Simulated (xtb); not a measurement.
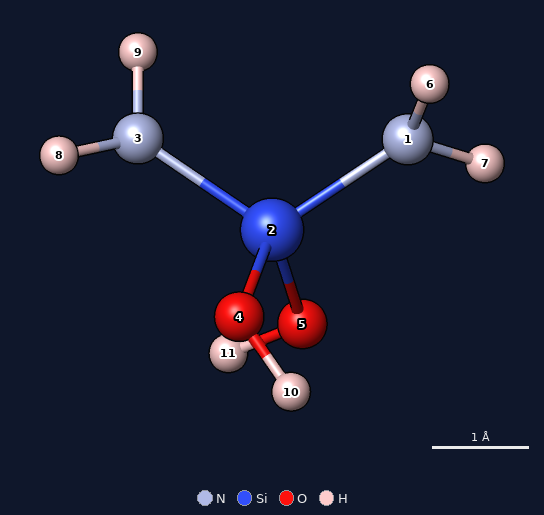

**Figure 1.** The input geometry (ball-and-stick view, seen at a tilt; atoms are numbered from 1 in the order of the input).

Energy and gradient calculation of SiN2H6O2

The run: energy and gradient calculation of SiN2H6O2, multiplicity 3, SMILES N[Si](N)(O)O. Method and program: GFN1-xTB (xtb 6.7.1).

The geometry is that of the parent species in another charge or spin state. The geometry comes from this level: PBE0-D4/def2-TZVP.

Input file (mol.xyz)
```
11
H6N2O2Si
N     -1.169000     0.968200     0.528400
Si     0.075700     0.030500    -0.149300
N      0.564900    -1.225600     0.880900
O      1.501200     0.802900    -0.441600
O     -0.608500    -0.453100    -1.568700
H     -1.020700     1.577900     1.313000
H     -1.968400     1.228300    -0.022700
H      1.533900    -1.432600     1.044000
H     -0.054900    -1.654600     1.543700
H      1.504400     1.391500    -1.197300
H     -0.293200    -1.290400    -1.910000
```

File .CHRG
```
0
```

File .UHF
```
2
```

Run as:
```bash
xtb mol.xyz --grad --gfn1 --json > out.txt
```

What the program printed
```
* xtb version 6.7.1
   ID    Z sym.   atoms
    1    7 N      1, 3
    2   14 Si     2
    3    8 O      4, 5
    4    1 H      6-11

           -------------------------------------------------
          |                Calculation Setup                |
           -------------------------------------------------

          program call               : xtb mol.xyz --grad --gfn1 --json
          coordinate file            : mol.xyz
          omp threads                :                     1

########################################################################
[WARNING] Please study the warnings concerning your input carefully
-1- prog_main_parseArguments: The use of '--gfn1' is discouraged, please use '--gfn 1' next time
########################################################################

           -------------------------------------------------
          |                 G F N 1 - x T B                 |
           -------------------------------------------------

      * Hamiltonian:
        H0-scaling (s, p, d)           1.850000    2.250000    2.000000
        zeta-weighting                 0.000000
      * Dispersion:
        s8                             2.400000
        a1                             0.630000
        a2                             5.000000
        s9                             0.000000
      * Repulsion:
        kExp                           1.500000
        rExp                           1.000000
      * Coulomb:
        alpha                          2.000000
        third order                    atomic
        anisotropic                    false
      * Halogen bond correction:
        rad-scale                      1.300000
        damping                        0.440000

          ...................................................
          :                      SETUP                      :
          :.................................................:
          :  # basis functions                  38          :
          :  # atomic orbitals                  37          :
          :  # shells                           23          :
          :  # electrons                        32          :
          :  # halogen bonds                     0          :
          :  max. iterations                   250          :
          :  Hamiltonian                  GFN1-xTB          :
          :  restarted?                      false          :
          :  GBSA solvation                  false          :
          :  PC potential                    false          :
          :  electronic temp.          300.0000000     K    :
          :  accuracy                    1.0000000          :
          :  -> integral cutoff          0.2500000E+02      :
          :  -> integral neglect         0.1000000E-07      :
          :  -> SCF convergence          0.1000000E-05 Eh   :
          :  -> wf. convergence          0.2000000E-04 e    :
          :  Broyden damping             0.4000000          :
          :  net charge                          0          :
          :  unpaired electrons                  2          :
          ...................................................

 iter      E             dE          RMSdq      gap      omega  full diag
   1    -20.9066599 -0.209067E+02  0.693E+00    0.55       0.0  T
   2    -20.8344081  0.722518E-01  0.451E+00    0.35       1.0  T
   3    -20.5851865  0.249222E+00  0.435E+00    1.21       1.0  T
   4    -20.8563505 -0.271164E+00  0.236E+00    0.66       1.0  T
   5    -20.8914613 -0.351108E-01  0.159E+00    0.54       1.0  T
   6    -20.8229461  0.685152E-01  0.240E+00    0.52       1.0  T
   7    -20.8967046 -0.737585E-01  0.175E+00    0.48       1.0  T
   8    -20.9776235 -0.809189E-01  0.607E-01    0.45       1.0  T
   9    -20.9446632  0.329603E-01  0.121E+00    0.45       1.0  T
  10    -20.9898386 -0.451754E-01  0.369E-01    0.40       1.0  T
  11    -20.9911198 -0.128125E-02  0.194E-01    0.39       1.0  T
  12    -20.9913702 -0.250418E-03  0.102E-01    0.37       1.0  T
  13    -20.9908092  0.561059E-03  0.160E-01    0.38       1.0  T
  14    -20.9917000 -0.890843E-03  0.521E-02    0.37       1.0  T
  15    -20.9916703  0.296893E-04  0.384E-02    0.37       1.0  T
  16    -20.9917263 -0.559963E-04  0.364E-03    0.37       8.3  T
  17    -20.9917263  0.533061E-07  0.406E-03    0.37       7.4  T
  18    -20.9917268 -0.527256E-06  0.961E-04    0.37      31.4  T
  19    -20.9917268 -0.207651E-07  0.740E-04    0.37      40.7  T
  20    -20.9917268 -0.176013E-07  0.128E-04    0.37     235.2  T
  21    -20.9917268 -0.408466E-09  0.321E-05    0.37     938.9  T

   *** convergence criteria satisfied after 21 iterations ***

         #    Occupation            Energy/Eh            Energy/eV
      -------------------------------------------------------------
         1        2.0000           -0.7481198             -20.3574
       ...           ...                  ...                  ...
        11        2.0000           -0.5146369             -14.0040
        12        2.0000           -0.4986575             -13.5692
        13        2.0000           -0.4898800             -13.3303
        14        2.0000           -0.4781809             -13.0120
        15        1.9986           -0.4302693             -11.7082
        16        1.0014           -0.4177305             -11.3670
        17        0.9992           -0.1162180              -3.1625 (HOMO)
        18        0.0008           -0.1026142              -2.7923 (LUMO)
        19                         -0.0929229              -2.5286
        20                         -0.0763042              -2.0763
        21                         -0.0636736              -1.7326
        22                         -0.0571805              -1.5560
       ...                                ...                  ...
        37                          1.3828860              37.6302
      -------------------------------------------------------------
                  HL-Gap            0.0136038 Eh            0.3702 eV
             Fermi-level           -0.2667080 Eh           -7.2575 eV

 transition dipole moment (au) for excitation:          16          17
     X       Y       Z
  -0.1142  -0.1373  -0.0069  total (au/Debye):    0.179   0.454
 dE (eV)             :    8.205
 oscillator strength :  0.90754E-02

 SCC (total)                   0 d,  0 h,  0 min,  0.019 sec
 SCC setup                      ...        0 min,  0.000 sec (  0.662%)
 Dispersion                     ...        0 min,  0.000 sec (  0.236%)
 classical contributions        ...        0 min,  0.000 sec (  0.058%)
 integral evaluation            ...        0 min,  0.003 sec ( 14.061%)
 iterations                     ...        0 min,  0.007 sec ( 38.484%)
 molecular gradient             ...        0 min,  0.005 sec ( 27.196%)
 printout                       ...        0 min,  0.004 sec ( 19.217%)

         :::::::::::::::::::::::::::::::::::::::::::::::::::::
         ::                     SUMMARY                     ::
         :::::::::::::::::::::::::::::::::::::::::::::::::::::
         :: total energy             -20.813233458582 Eh    ::
         :: gradient norm              0.076204523672 Eh/a0 ::
         :: HOMO-LUMO gap              0.370177747841 eV    ::
         ::.................................................::
         :: SCC energy               -20.991726849854 Eh    ::
         :: -> electrostatic           0.086327801042 Eh    ::
         :: repulsion energy           0.181890778594 Eh    ::
         :: dispersion energy         -0.003397387322 Eh    ::
         :: halogen bond corr.         0.000000000000 Eh    ::
         :: add. restraining           0.000000000000 Eh    ::
         :: total charge              -0.000000000000 e     ::
         :::::::::::::::::::::::::::::::::::::::::::::::::::::

           -------------------------------------------------
          |                Property Printout                |
           -------------------------------------------------

    * Orbital Energies and Occupations

         #    Occupation            Energy/Eh            Energy/eV
      -------------------------------------------------------------
         1        2.0000           -0.7481198             -20.3574
       ...           ...                  ...                  ...
         5        2.0000           -0.5993042             -16.3079
         6        2.0000           -0.5834606             -15.8768
         7        2.0000           -0.5575395             -15.1714
         8        2.0000           -0.5464543             -14.8698
         9        2.0000           -0.5415102             -14.7352
        10        2.0000           -0.5251326             -14.2896
        11        2.0000           -0.5146369             -14.0040
        12        2.0000           -0.4986575             -13.5692
        13        2.0000           -0.4898800             -13.3303
        14        2.0000           -0.4781809             -13.0120
        15        1.9986           -0.4302693             -11.7082
        16        1.0014           -0.4177305             -11.3670
        17        0.9992           -0.1162180              -3.1625 (HOMO)
        18        0.0008           -0.1026142              -2.7923 (LUMO)
        19                         -0.0929229              -2.5286
        20                         -0.0763042              -2.0763
        21                         -0.0636736              -1.7326
        22                         -0.0571805              -1.5560
        23                          0.0081056               0.2206
        24                          0.0198720               0.5407
        25                          0.0363661               0.9896
        26                          0.1833791               4.9900
        27                          0.2665350               7.2528
        28                          0.2956859               8.0460
       ...                                ...                  ...
        37                          1.3828860              37.6302
      -------------------------------------------------------------
                  HL-Gap            0.0136038 Eh            0.3702 eV
             Fermi-level           -0.2667080 Eh           -7.2575 eV

  Mulliken/CM5 charges         n(s)   n(p)   n(d)
     1     -0.26036 -0.67828   1.480  3.780  0.000
     2      0.56461  0.59088   0.894  1.371  1.170
     3     -0.26566 -0.68504   1.478  3.787  0.000
     4     -0.50869 -0.68033   1.664  4.845  0.000
     5     -0.51355 -0.68595   1.662  4.851  0.000
     6      0.08262  0.27871   0.917  0.000  0.000
     7      0.14430  0.34198   0.856  0.000  0.000
     8      0.13857  0.33626   0.861  0.000  0.000
     9      0.09239  0.28921   0.908  0.000  0.000
    10      0.26554  0.44883   0.734  0.000  0.000
    11      0.26023  0.44373   0.740  0.000  0.000

Wiberg/Mayer (AO) data.
largest (>0.10) Wiberg bond orders for each atom

 ---------------------------------------------------------------------------
     #   Z sym  total        # sym  WBO       # sym  WBO       # sym  WBO
 ---------------------------------------------------------------------------
     1   7      3.321 --     2      1.077     6      0.900     7      0.897
                             3      0.357
     2  14      5.112 --     5      1.303     4      1.301     1      1.077
                             3      1.077
     3   7      3.326 --     2      1.077     9      0.901     8      0.899
                             1      0.357
     4   8      2.242 --     2      1.301    10      0.806
     5   8      2.236 --     2      1.303    11      0.805
     6   1      1.213 --     1      0.900
     7   1      1.115 --     1      0.897
     8   1      1.127 --     3      0.899
     9   1      1.194 --     3      0.901
    10   1      1.055 --     4      0.806
    11   1      1.061 --     5      0.805
 ---------------------------------------------------------------------------

Topologies differ in total number of bonds
Writing topology from bond orders to xtbtopo.mol

 dipole moment from electron density (au)
     X       Y       Z
  -0.3000  -0.2564   0.5165  total (Debye):    1.652

           -------------------------------------------------
          | TOTAL ENERGY              -20.813233458582 Eh   |
          | GRADIENT NORM               0.076204523672 Eh/α |
          | HOMO-LUMO GAP               0.370177747841 eV   |
           -------------------------------------------------

------------------------------------------------------------------------
------------------------------------------------------------------------
 total:
 *  cpu-time:     0 d,  0 h,  0 min,  0.028 sec
 * ratio c/w:     0.996 speedup
 SCF:
 *  cpu-time:     0 d,  0 h,  0 min,  0.019 sec
 * ratio c/w:     0.996 speedup
```

Standard error
```
normal termination of xtb
```

Key numbers

```json
{"quantity": "outcome", "value": "converged"}
{"quantity": "electrons treated", "value": "32"}
{"quantity": "total energy", "value": "−20.813233 hartree"}
{"quantity": "dispersion energy", "value": "−0.003397 hartree"}
{"quantity": "basis functions", "value": "38"}
{"quantity": "largest force", "value": "2.248 eV/Å"}
{"quantity": "dipole moment", "value": "1.65 D"}
{"quantity": "hardware", "value": "1 thread of Arm Neoverse N1, 90 GiB of memory available, shared host"}
{"quantity": "peak memory", "value": "0.071 GiB"}
```
